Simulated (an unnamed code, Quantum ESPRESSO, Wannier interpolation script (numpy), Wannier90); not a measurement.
# 2H RuCl2 monolayer in the unnamed code and in Quantum ESPRESSO with Wannier90, part 3 of 3

The same cell of 2H RuCl2 monolayer goes through two programs. Which numbers are robust?

unnamed code, and Quantum ESPRESSO with Wannier90; PBE with U = 2 eV on Ru, plane waves, spinors with spin–orbit coupling; Wannier interpolation.

So far. Step 7 (Interpolation on dense meshes): On the meshes from coarse to fine the spin Hall component z:xy at 300 K reads -0.014, -0.015 and -0.015 (hbar/e) e²/h. The value is small. Step 8 (Self-consistent run, Quantum ESPRESSO): The run ends ferromagnetic, in the typed pattern.

**12. Sums over the zone**

Level of this step: Wannier interpolation of PBE+U plane-wave DFT on spinors with spin-orbit coupling, PseudoDojo norm-conserving fully relativistic potentials; rigid bands, intrinsic parts; majority spin along the axis (Wannier interpolation script (numpy)).

The same sums are made on Wannier90's model.

A script takes Wannier90's subspace and gauge as they are, with no iterations of its own, and reads the exact spin matrices. Pairs of states closer than 0.02 eV are damped in the spin and orbital sums (the key broadening serves the optics alone). Meshes are rounded to multiples of the Wannier mesh, and the results are averaged over the point group, which imposes its zeros and equalities. The cell holds 16.2 Å along the normal, vacuum included. Logs give S/cm of that cell; tables and results give the sheet's conductance, and components with a current or field along the normal have no meaning. The axis is that of the majority spin, which the programs print as a positive magnetization.

The input, berry.in:

```
seed = w
model = wannier90
reduce_mesh = true
fermi_energy = -1.41883
temperature = 300
threads = 4
moments = 0.000 -0.000 2.980  -0.000 0.000 0.264  0.000 -0.000 0.264
meshes = 55 55 1  115 115 1  170 170 1
outer_window = -17.24 19.31
frozen_window = -17.24 1.91
broadening = 0.2
plane = -0.5 -0.5 -0.0  1 0 0  0 1 0
plane_points = 61
```

Launch:

```console
python berry.py berry.in
```

Log:

```text
Wannier interpolation of Berry-phase quantities

 bands 94, functions 28, k-points 25 (5 5 1), neighbours 8
 states in the outer window: 76 to 93; frozen: 26 to 27
 subspace: Omega_I = 26.0591 A^2 [...]; least singular value of the projections 3.52e-01; [...]; share on the trial orbitals 0.9872
 total spread 33.3034 A^2
   n      centre (A)                     spread (A^2)
   1   -0.0001    0.0000    8.1050     2.3572
   2   -0.0002    0.0001    8.1050     2.4116
   3    0.0000    0.0000    8.1050     0.9563
   4    0.0000    0.0000    8.1050     1.0483
   5    0.0000    0.0060    8.1050     0.8723
   6    0.0000    0.0006    8.1050     1.0374
[...]
sums are averaged over 12 operations of the point group (6 with time reversal)
 model ready after 1 s

 anomalous Hall conductivity at the Fermi level (S/cm)
   mesh            T = 0: yz          zx          xy    |  T: yz          zx          xy       seconds   points summed
   55   55    1          0.0         0.0         0.0  |         0.0         0.0        -0.1       1.3      3025
  115  115    1          0.0         0.0         0.0  |         0.0         0.0        -0.1       1.1      2500
  170  170    1          0.0         0.0         0.0  |         0.0         0.0        -0.1       2.1      5250
 mesh 55 55 1: spin Hall z:xy x:yz y:zx      -3.4      -1.5      -4.8; orbital     -89.1     -45.9      93.0; Nernst   0.000   0.000   0.004
 mesh 115 115 1: spin Hall z:xy x:yz y:zx      -3.4      -1.5      -4.8; orbital     -89.1     -45.9      93.0; Nernst   0.000   0.000   0.004
 mesh 170 170 1: spin Hall z:xy x:yz y:zx      -3.4      -1.5      -4.8; orbital     -89.1     -45.9      93.0; Nernst   0.000   0.000   0.004
 largest part removed by the averaging on the shifted mesh 55 55 1 (noise of model and mesh): ahc 0, shc 0, ohc 0

 at the Fermi level, T = 300 K: states below 22.000, density of states 0.001 /eV a cell
 anomalous Nernst conductivity yz zx xy (A/(m K)):     0.000     0.000     0.004
 plasma energies xx yy zz (eV):    0.015    0.015    0.000
 spin moment of the model (muB):    0.000    0.000    3.938
 orbital moment about the atoms (muB):   0.0000   0.0000   0.1325
 spin Hall conductivity ((hbar/e) S/cm); rows current, columns field
   x         0.0        0.0        0.0
             0.0        0.0       -1.5
             0.0        4.8        0.0
   y         0.0        0.0        1.5
             0.0        0.0        0.0
            -4.8        0.0        0.0
   z         0.0       -3.4        0.0
             3.4        0.0        0.0
             0.0        0.0        0.0
 orbital (atom-centred) Hall conductivity ((hbar/e) S/cm); rows current, columns field
   x         0.0        0.0        0.0
             0.0        0.0      -45.9
             0.0      -93.0        0.0
   y         0.0        0.0       45.9
             0.0        0.0        0.0
            93.0        0.0        0.0
   z         0.0      -89.1        0.0
            89.1        0.0        0.0
             0.0        0.0        0.0
[...]
curvature map on 61 x 61 points: largest |Omega| x y z (A^2)        0.0        0.0       59.9

 done after 7 s
```

Wall time 7.7 s (4 threads of Arm Neoverse V1, shared host); peak memory 0.19 GiB; 20 s of CPU time.

The model follows the run's bands within 1.84 eV of the Fermi energy to 4.6 meV r.m.s. and 19 meV at worst, inside the 50 and 400 meV that were set as limits.

On the meshes from coarse to fine the Hall conductance at 300 K reads 0.000, 0.000 and 0.000 e²/h. The value is small.

On the meshes from coarse to fine the spin Hall component z:xy at 300 K reads -0.014, -0.014 and -0.014 (hbar/e) e²/h. The value is small.

**13. The two chains compared**

Potentials: norm-conserving in the unnamed code, norm-conserving in Quantum ESPRESSO (the same PseudoDojo files). Cutoffs 910 and 966 eV, self-consistent meshes 7×7×1 and 7×7×1, smearing 0.05 and 0.05 eV. U acts on each program's own orbitals.

```
                                              quantity   unnamed  Quantum ESPRESSO
                          Hall conductivity, xy (e²/h)    -0.001                 0
                        Nernst conductivity, xy (nA/K)         0             0.007
                spin Hall conductivity ((hbar/e) e²/h)    -0.015            -0.014
miss along the path near the Fermi energy, r.m.s. (eV)  0.004394            0.0046
```

The runs together. Anomalous Hall conductivity against shift of the Fermi energy, zero at the neutral filling:

```
shift of the Fermi energy (eV)  unnamed (e²/h)  Quantum ESPRESSO (e²/h)
                          -1.4        -0.0270                   0.0180
                          -1.2         -0.152                   -0.305
                          -1.0          -2.02                    -2.26
                          -0.8          -2.56                    -2.55
                          -0.6         -0.782                   -0.464
                          -0.4         -0.988                   -0.954
                          -0.2         -0.056                   -0.029
                           0.0       -0.00100                        0
                           0.2         -0.052                   -0.119
                           0.4         -0.208                   -0.205
                           0.6         -0.114                   -0.107
                           0.8         -0.057                   -0.053
                           1.0         -0.262                   -0.477
                           1.2         -0.931                   -0.811
                           1.4        0.00800                   0.0430
```

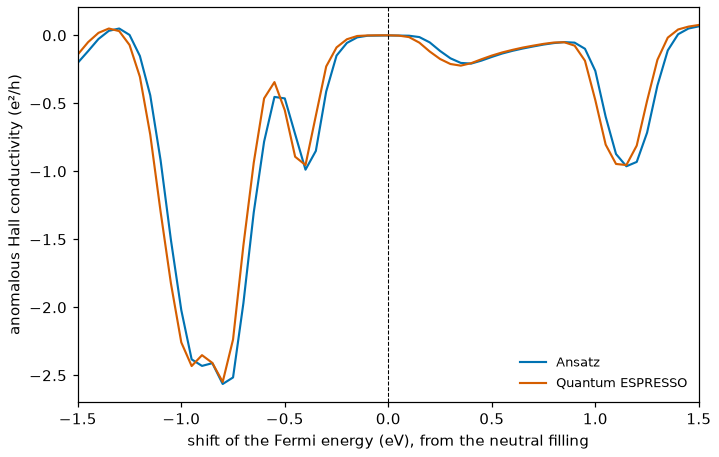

Anomalous Hall conductivity, plotted against shift of the Fermi energy.

**14. Summary of results**

| Quantity | Value |
| --- | --- |
| Hall conductivity, xy, the unnamed code | -0.001 e²/h |
| Hall conductivity, xy, Quantum ESPRESSO | 0 e²/h |
| spin Hall conductivity, the unnamed code | -0.015 (hbar/e) e²/h |
| spin Hall conductivity, Quantum ESPRESSO | -0.014 (hbar/e) e²/h |
| direct gap between filled and empty bands | open |
| Chern numbers of the planes | 0 |

What this shows: At the Fermi energy the Hall values are small in both programs, -0.001 and 0. All planes carry Chern number 0, so the filled bands give no quantised Hall current. At the Fermi energy the spin Hall values are small in both programs, -0.015 and -0.014. Both models are summed by one script on like meshes, so this tests the states and the Wannier functions, not the sum. The spin operators differ too: projected for the unnamed code, exact for Quantum ESPRESSO. The self-consistent runs give net moments of 3.93 and 3.94 μB a cell. In the results only the spin Hall component with the spin along the moments is given; where spin–orbit splittings are small, it also hangs on the damping of close pairs (0.02 eV here). Only the intrinsic part is computed; wherever there are carriers, scattering adds side-jump and skew parts of either sign. The typed magnetic state was kept; it was not shown to be the lowest, and a real sample may order otherwise.

[Logs and program files are shortened in this print: banners, set-up blocks, solver, clock and traceback lines can be left out without a mark of their own.]

[Logs are printed without paths, hosts, clocks, repeated set-up lines and the standing remarks that a program may print on its own settings, such as how far it seeks lower states.]

[Hosts, paths, dates, database ids (printed as entryN), source tags and the programs' standing remarks are cut or masked in the printed files.]

[Where a cell is said to come from a database of computed structures, the database is the Materials Project.]

[Lattice constants of own cells that a recipe calls measured were typed without a cited source.]

[This study's Quantum ESPRESSO runs used version 7.5.]
